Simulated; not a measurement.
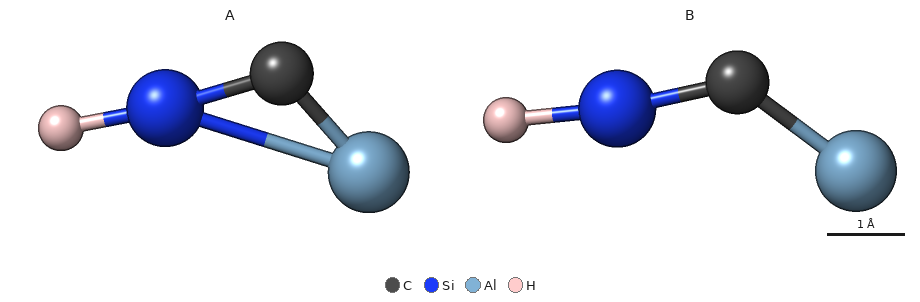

Two geometries of CHAlSi, drawn at one scale. One is the start of a relaxation, the other its converged end. The picture is a ball-and-stick view, seen at a tilt.

Level of theory: RKS PBE-D4/def2-SVP. Settings: force threshold 0.03 eV/Å; at most 250 steps.

Question: Which geometry has the lower energy?

Answer: Structure B is the relaxed one. The atom that moves furthest after the best rigid fit is the Al atom (0.36 Å). By element the largest moves are Al 0.36 Å, H 0.22 Å, C 0.16 Å, Si 0.11 Å. Near-neighbour distances that change, for instance: Al–Si 2.783 → 3.218 Å, Al–C 1.777 → 1.952 Å, H–Si 1.420 → 1.506 Å, C–Si 1.691 → 1.666 Å. Bond angles that change, for instance: Si–C–Al 106.7° → 125.5°, C–Si–H 170.9° → 173.6°. Over 6 geometry steps the energy falls by 0.436 eV. Largest force component: 3.5 eV/Å at the start, 0.022 eV/Å at the end. Cost: 6.5 s on 2 threads of Arm Neoverse V1, with other jobs on the host.
